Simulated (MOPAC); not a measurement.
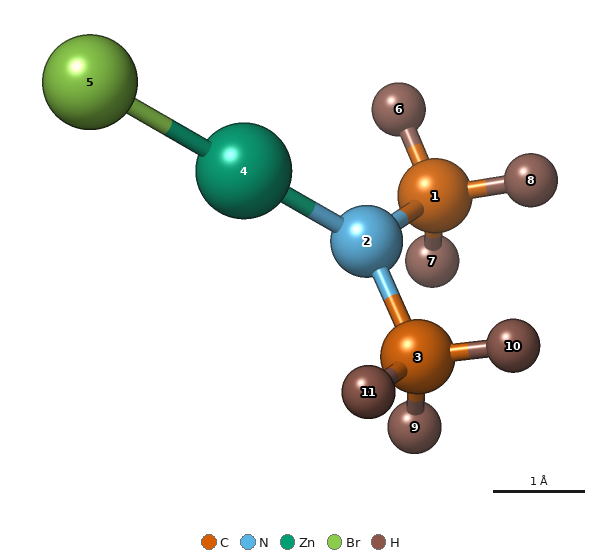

*The input geometry (ball-and-stick view, seen at a tilt; atoms are numbered from 1 in the order of the input). Sticks mark near contacts.*

C2H6BrNZn: frequency calculation (part 1 of 3)

System: C2H6BrNZn, SMILES C[N](C)[Zn][Br].
Method: PM6, closed shell (MOPAC 23.2.5).

The geometry was optimised with PM6.

The input (c2h6brnzn.mop):
```
PM6 THERMO(298,398,100) FORCE THREADS=1 AUX(PRECISION=6)
job C2H6BrNZn

C      0.256183 1     1.170279 1     0.623606 1
N      0.022552 1    -0.214017 1     0.151203 1
C     -0.326106 1    -0.232428 1    -1.288285 1
Zn     0.123192 1    -1.606731 1     1.142474 1
Br     0.256034 1    -3.354130 1     2.384407 1
H      0.523590 1     1.206188 1     1.693181 1
H     -0.645881 1     1.796125 1     0.490631 1
H      1.082078 1     1.648316 1     0.064497 1
H     -1.247327 1     0.347204 1    -1.484376 1
H      0.483827 1     0.206571 1    -1.900294 1
H     -0.498556 1    -1.255746 1    -1.662361 1
```

Hardware: 1 thread of Arm Neoverse N1, 98 GiB of memory available, shared host.

Launch command:
```bash
mopac c2h6brnzn.mop
```

The program's output:
```
MOPAC v23.2.5
PM6 CALCULATION RESULTS

 *  PM6        - The PM6 Hamiltonian to be used
 *  FORCE      - FORCE CALCULATION SPECIFIED
 *  THREADS=1  - MULTI-THREADING NOT USED
 *  AUX        - OUTPUT AUXILIARY INFORMATION
 *  THERMO     - THERMODYNAMIC QUANTITIES TO BE CALCULATED
PM6 THERMO(298,398,100) FORCE THREADS=1 AUX(PRECISION=6)
 job C2H6BrNZn

   ATOM   CHEMICAL          X               Y               Z
  NUMBER   SYMBOL      (ANGSTROMS)     (ANGSTROMS)     (ANGSTROMS)

     1       C          0.25618300  *   1.17027900  *   0.62360600  *
     2       N          0.02255200  *  -0.21401700  *   0.15120300  *
     3       C         -0.32610600  *  -0.23242800  *  -1.28828500  *
     4      Zn          0.12319200  *  -1.60673100  *   1.14247400  *
     5      Br          0.25603400  *  -3.35413000  *   2.38440700  *
     6       H          0.52359000  *   1.20618800  *   1.69318100  *
     7       H         -0.64588100  *   1.79612500  *   0.49063100  *
     8       H          1.08207800  *   1.64831600  *   0.06449700  *
     9       H         -1.24732700  *   0.34720400  *  -1.48437600  *
    10       H          0.48382700  *   0.20657100  *  -1.90029400  *
    11       H         -0.49855600  *  -1.25574600  *  -1.66236100  *

          CARTESIAN COORDINATES

    NO.       ATOM           X           Y           Z

     1         C          0.2562      1.1703      0.6236
     2         N          0.0226     -0.2140      0.1512
     3         C         -0.3261     -0.2324     -1.2883
     4        Zn          0.1232     -1.6067      1.1425
     5        Br          0.2560     -3.3541      2.3844
     6         H          0.5236      1.2062      1.6932
     7         H         -0.6459      1.7961      0.4906
     8         H          1.0821      1.6483      0.0645
     9         H         -1.2473      0.3472     -1.4844
    10         H          0.4838      0.2066     -1.9003
    11         H         -0.4986     -1.2557     -1.6624

           Empirical Formula: C2 H6 N Zn Br  =    11 atoms

      MOLECULAR POINT GROUP   :   C2v

      RHF CALCULATION, NO. OF DOUBLY OCCUPIED LEVELS = 14

          HEAT OF FORMATION =      -3.489279 KCALS/MOLE

          CARTESIAN COORDINATE DERIVATIVES

   NUMBER  ATOM         X            Y            Z

     1       C      0.007732    -0.010762     0.004122
     2       N     -0.003263     0.003932    -0.002107
     3       C     -0.014323    -0.001206    -0.008676
     4      Zn      0.003272    -0.005738     0.008924
     5      Br     -0.006222     0.006656     0.000505
     6       H      0.001567     0.000632    -0.012368
     7       H     -0.001281     0.002724     0.006952
     8       H     -0.000875     0.004163    -0.001101
     9       H      0.002862    -0.001652     0.000724
    10       H     -0.003971     0.000666     0.015291
    11       H      0.014501     0.000586    -0.012266

 DIPOLE           X         Y         Z       TOTAL
 POINT-CHG.    -1.090     1.587     0.005     1.925
 HYBRID         0.029    -0.042    -0.008     0.051
 SUM           -1.062     1.545    -0.003     1.875

          GRADIENT NORM =   0.03958

          MOLECULAR WEIGHT =  189.36

          ROTATIONAL CONSTANTS IN CM(-1)

          A =    0.30844070   B =    0.02844101   C =    0.02630113

           PRINCIPAL MOMENTS OF INERTIA IN UNITS OF 10**(-40)*GRAM-CM**2

          A =       90.7557   B =      984.2391   C =     1064.3174

          ORIENTATION OF MOLECULE IN FORCE CALCULATION

    NO.       ATOM         X         Y         Z

     1          C      -2.6586    1.7141    0.0196
     2          N      -1.1774    1.7141    0.0196
     3          C      -0.6461    3.0967    0.0196
     4         Zn      -0.2078    0.3027    0.0023
     5         Br       1.0082   -1.4678   -0.0127
     6          H      -3.0755    0.6928    0.0258
     7          H      -3.0588    2.2254   -0.8756
     8          H      -3.0573    2.2347    0.9102
     9          H      -0.9799    3.6537   -0.8756
    10          H      -0.9889    3.6555    0.9104
    11          H       0.4568    3.1195    0.0257

    FIRST DERIVATIVES WILL BE USED IN THE CALCULATION OF SECOND DERIVATIVES

          ESTIMATED TIME TO COMPLETE CALCULATION =        0.52 SECONDS

    FOR POINT-GROUP C2v  THERE ARE   4 UNIQUE SYMMETRY FUNCTIONS.

 STEP:   1 TIME =     0.01 SECS, INTEGRAL =      0.01 TIME LEFT: 172799.98
 STEP:   2 TIME =     0.01 SECS, INTEGRAL =      0.02 TIME LEFT: 172799.98
 STEP:   3 TIME =     0.02 SECS, INTEGRAL =      0.03 TIME LEFT: 172799.96
 STEP:   4 TIME =     0.01 SECS, INTEGRAL =      0.04 TIME LEFT: 172799.95
 STEP:   5 TIME =     0.01 SECS, INTEGRAL =      0.05 TIME LEFT: 172799.95
 STEP:   6 TIME =     0.02 SECS, INTEGRAL =      0.06 TIME LEFT: 172799.93
 STEP:   7                       INTEGRAL =      0.06 TIME LEFT: 172799.93
 STEP:   8                       INTEGRAL =      0.06 TIME LEFT: 172799.93
 STEP:   9                       INTEGRAL =      0.06 TIME LEFT: 172799.93
 STEP:  10 TIME =     0.01 SECS, INTEGRAL =      0.07 TIME LEFT: 172799.92
 STEP:  11 TIME =     0.01 SECS, INTEGRAL =      0.08 TIME LEFT: 172799.91
 STEP:  12 TIME =     0.02 SECS, INTEGRAL =      0.09 TIME LEFT: 172799.90
 STEP:  13 TIME =     0.01 SECS, INTEGRAL =      0.10 TIME LEFT: 172799.89
 STEP:  14 TIME =     0.01 SECS, INTEGRAL =      0.11 TIME LEFT: 172799.88
 STEP:  15 TIME =     0.01 SECS, INTEGRAL =      0.12 TIME LEFT: 172799.88
 STEP:  16 TIME =     0.01 SECS, INTEGRAL =      0.12 TIME LEFT: 172799.87
 STEP:  17 TIME =     0.01 SECS, INTEGRAL =      0.13 TIME LEFT: 172799.86
 STEP:  18 TIME =     0.02 SECS, INTEGRAL =      0.15 TIME LEFT: 172799.84
 STEP:  19 TIME =     0.01 SECS, INTEGRAL =      0.16 TIME LEFT: 172799.84
 STEP:  20 TIME =     0.01 SECS, INTEGRAL =      0.16 TIME LEFT: 172799.83
 STEP:  21 TIME =     0.01 SECS, INTEGRAL =      0.17 TIME LEFT: 172799.82
 STEP:  22                       INTEGRAL =      0.17 TIME LEFT: 172799.82
 STEP:  23                       INTEGRAL =      0.17 TIME LEFT: 172799.82
 STEP:  24                       INTEGRAL =      0.17 TIME LEFT: 172799.82
 STEP:  25                       INTEGRAL =      0.17 TIME LEFT: 172799.82
 STEP:  26                       INTEGRAL =      0.17 TIME LEFT: 172799.82
 STEP:  27                       INTEGRAL =      0.17 TIME LEFT: 172799.82
 STEP:  28                       INTEGRAL =      0.17 TIME LEFT: 172799.82
 STEP:  29                       INTEGRAL =      0.17 TIME LEFT: 172799.82
 STEP:  30                       INTEGRAL =      0.17 TIME LEFT: 172799.82
 STEP:  31                       INTEGRAL =      0.17 TIME LEFT: 172799.82
 STEP:  32                       INTEGRAL =      0.17 TIME LEFT: 172799.82
 STEP:  33                       INTEGRAL =      0.17 TIME LEFT: 172799.82

(To convert to Hartree/Bohr^2, multiply by (10^(-21) x N x a0^2)/(4.184 x 627.51) =  0.0642)

           FORCE MATRIX IN MILLIDYNES/ANGSTROM

                  C  1       N  2       C  3      Zn  4      Br  5       H  6
 ------------------------------------------------------------------------------
     C    1  11.382981
     N    2   4.309471  11.485326
     C    3   0.813271   4.309507  11.382981
    Zn    4   0.392892   2.885281   0.392937   5.213053
    Br    5   0.054923   0.310680   0.054925   1.570686   1.161419
     H    6   3.402788   0.673221   0.074577   0.123730   0.006211   4.177262
     H    7   3.323284   0.749136   0.050062   0.058359   0.011499   0.435794
     H    8   3.324030   0.747919   0.050137   0.058583   0.011259   0.436041
     H    9   0.050137   0.748216   3.324030   0.058730   0.011617   0.004727
     H   10   0.050852   0.747932   3.323349   0.058740   0.011362   0.004733
     H   11   0.074561   0.672985   3.403101   0.123653   0.006648   0.019233

                  H  7       H  8       H  9       H 10       H 11
 ------------------------------------------------------------------
     H    7   4.146792
     H    8   0.445456   4.146792
     H    9   0.010959   0.008861   4.146792
     H   10   0.008861   0.010959   0.445456   4.146792
     H   11   0.004762   0.004762   0.436041   0.435794   4.177262

          HEAT OF FORMATION =      -3.489279 KCALS/MOLE

          ZERO POINT ENERGY      46.770 KCAL/MOL

           NORMAL COORDINATE ANALYSIS (Total motion = 1 Angstrom)

   Root No.       1         2         3         4         5         6         7         8

                 1 B1      1 B2      2 B1      1 A2      1 A1      3 B1      2 B2      2 A1

                  68.3      76.5     108.6     154.1     180.6     205.1     269.9     376.5

           1   -0.0002    0.0037   -0.0001   -0.0001    0.0467   -0.0001    0.0766   -0.0038
           2    0.0002   -0.0865    0.0002    0.0001   -0.0839    0.0001   -0.0528   -0.0813
           3   -0.0394   -0.0006   -0.0367   -0.0137   -0.0007   -0.0216   -0.0008   -0.0005
           4   -0.0003    0.0049    0.0003   -0.0000    0.0447    0.0003    0.0774   -0.0075
           5    0.0005    0.0034   -0.0004   -0.0000   -0.0650   -0.0005    0.0532    0.0109
           6   -0.0799   -0.0000    0.0658   -0.0000   -0.0006    0.0791   -0.0000    0.0001
           7   -0.0002   -0.0795   -0.0001    0.0000    0.0615   -0.0001   -0.0218    0.0773
           8    0.0002    0.0345    0.0002   -0.0001   -0.0737    0.0001    0.0905   -0.0256
           9   -0.0394    0.0006   -0.0367    0.0137   -0.0007   -0.0216    0.0008   -0.0005
          10    0.0003    0.0580    0.0001    0.0000    0.0235   -0.0000   -0.0319   -0.0256
          11   -0.0004    0.0398   -0.0001    0.0000   -0.0342    0.0000   -0.0219    0.0372
          12    0.0659   -0.0000    0.0217   -0.0000   -0.0003   -0.0079   -0.0000    0.0003
          13   -0.0001   -0.0331   -0.0001    0.0000   -0.0476    0.0000    0.0035    0.0072
          14    0.0001   -0.0228    0.0001    0.0000    0.0692   -0.0000    0.0024   -0.0106
          15   -0.0252    0.0000   -0.0139    0.0000    0.0006    0.0024    0.0000   -0.0001
          16   -0.0007    0.0634    0.0003    0.0006    0.0571   -0.0007    0.1374    0.0716
          17    0.0010   -0.1112   -0.0004   -0.0009   -0.0895    0.0011   -0.0800   -0.1165
          18   -0.1619   -0.0010    0.0717    0.1488   -0.0008   -0.1816   -0.0013   -0.0010
          19   -0.0116   -0.0277    0.0512    0.0092    0.0403    0.0468    0.0372   -0.0444
          20    0.1030   -0.1100   -0.1071   -0.1370   -0.0891    0.1145   -0.0817   -0.1148
          21    0.0249    0.0003   -0.1223   -0.0982   -0.0008    0.0244    0.0002   -0.0000
          22    0.0118   -0.0278   -0.0522   -0.0100    0.0403   -0.0466    0.0370   -0.0444
          23   -0.1033   -0.1101    0.1085    0.1381   -0.0892   -0.1147   -0.0817   -0.1148
          24    0.0236   -0.0014   -0.1206   -0.0965   -0.0006    0.0234   -0.0018   -0.0009
          25   -0.0920   -0.1127    0.0816   -0.1246    0.0687   -0.1236   -0.0629    0.1231
          26    0.0478    0.0136   -0.0863    0.0578   -0.0696   -0.0026    0.0640    0.0002
          27    0.0249   -0.0003   -0.1223    0.0982   -0.0008    0.0244   -0.0002   -0.0000
          28    0.0922   -0.1128   -0.0825    0.1253    0.0687    0.1238   -0.0630    0.1231
          29   -0.0480    0.0136    0.0877   -0.0590   -0.0696    0.0023    0.0638    0.0002
          30    0.0236    0.0014   -0.1206    0.0965   -0.0006    0.0234    0.0018   -0.0009
          31   -0.0007   -0.0811    0.0003   -0.0006    0.0630   -0.0007   -0.0254    0.0830
          32    0.0010    0.0991   -0.0004    0.0009   -0.0854    0.0011    0.1570   -0.1086
          33   -0.1620    0.0010    0.0716   -0.1488   -0.0008   -0.1816    0.0013   -0.0010

   Root No.       9        10        11        12        13        14        15        16

                 3 A1      3 B2      2 A2      4 B1      4 A1      3 A2      5 B1      4 B2

                 595.8    1056.8    1057.1    1058.0    1063.2    1248.3    1255.3    1257.4

           1   -0.0750   -0.0207    0.0002   -0.0002   -0.0647    0.0001   -0.0001   -0.0379
           2   -0.0136    0.0372   -0.0003    0.0002   -0.0399   -0.0001    0.0001   -0.0238
           3    0.0002    0.0003    0.0408   -0.0377    0.0000    0.0157   -0.0158   -0.0001
           4   -0.0545    0.0128   -0.0000    0.0001    0.0249   -0.0000   -0.0000    0.0480
           5    0.0794    0.0088   -0.0000   -0.0002   -0.0362   -0.0000    0.0000    0.0330
           6    0.0007   -0.0000   -0.0000    0.0283   -0.0003   -0.0000   -0.0056   -0.0000
           7    0.0396    0.0273   -0.0002   -0.0002    0.0604   -0.0001   -0.0001   -0.0358
           8    0.0651   -0.0326    0.0003    0.0002    0.0461    0.0001    0.0001   -0.0268
           9    0.0002   -0.0003   -0.0408   -0.0377    0.0000   -0.0157   -0.0158    0.0001
          10    0.0221   -0.0002    0.0000    0.0000   -0.0011   -0.0000   -0.0000   -0.0001
          11   -0.0321   -0.0001    0.0000   -0.0000    0.0017   -0.0000    0.0000   -0.0001
          12   -0.0003   -0.0000    0.0000    0.0010    0.0000   -0.0000   -0.0001   -0.0000
          13   -0.0035    0.0000   -0.0000   -0.0000    0.0002    0.0000    0.0000    0.0001
          14    0.0051    0.0000   -0.0000    0.0000   -0.0003    0.0000   -0.0000    0.0001
          15    0.0000    0.0000   -0.0000   -0.0002   -0.0000    0.0000    0.0001    0.0000
          16    0.0366    0.1772   -0.0009    0.0004   -0.2409   -0.0008    0.0008    0.0417
          17   -0.0609   -0.0581    0.0007   -0.0005    0.0508    0.0011   -0.0011   -0.0355
          18   -0.0005   -0.0016   -0.0891    0.0916    0.0013   -0.1985    0.1950   -0.0006
          19   -0.1277   -0.1115    0.1728   -0.1638    0.0536   -0.0893    0.0904   -0.0343
          20   -0.0596   -0.0686   -0.0138    0.0161    0.0557   -0.1101    0.1098    0.1515
          21    0.0026   -0.0073   -0.0655    0.0678    0.0026   -0.0183    0.0163    0.1014
          22   -0.1277   -0.1126   -0.1727    0.1643    0.0536    0.0891   -0.0903   -0.0352
          23   -0.0596   -0.0688    0.0150   -0.0169    0.0557    0.1102   -0.1100    0.1527
          24   -0.0022    0.0067   -0.0640    0.0662   -0.0024   -0.0177    0.0157   -0.0996
          25    0.1015   -0.1041    0.0491    0.0437   -0.0712   -0.1348   -0.1349    0.1292
          26    0.0978   -0.0794    0.1663    0.1587   -0.0300   -0.0439   -0.0450   -0.0864
          27    0.0026    0.0073    0.0655    0.0678    0.0026    0.0183    0.0163   -0.1015
          28    0.1015   -0.1046   -0.0479   -0.0432   -0.0712    0.1348    0.1351    0.1299
          29    0.0978   -0.0804   -0.1665   -0.1594   -0.0300    0.0437    0.0448   -0.0877
          30   -0.0022   -0.0067    0.0640    0.0662   -0.0024    0.0177    0.0157    0.0996
          31    0.0437    0.0094    0.0004    0.0004    0.0390    0.0008    0.0008   -0.0182
          32   -0.0561    0.1862   -0.0011   -0.0005    0.2431   -0.0012   -0.0012    0.0516
          33   -0.0005    0.0016    0.0891    0.0916    0.0013    0.1985    0.1950    0.0006

   Root No.      17        18        19        20        21        22        23        24

                 5 A1      5 B2      6 A1      6 B2      7 A1      4 A2      6 B1      7 B2

                1257.4    1271.6    1295.8    1360.5    1366.3    2651.6    2652.3    2661.7
```

Run time: the MOPAC run behind this (11 atoms in its input) took 0.22 s on one thread of Arm Neoverse N1. The machine was shared with other jobs, which can slow a run.
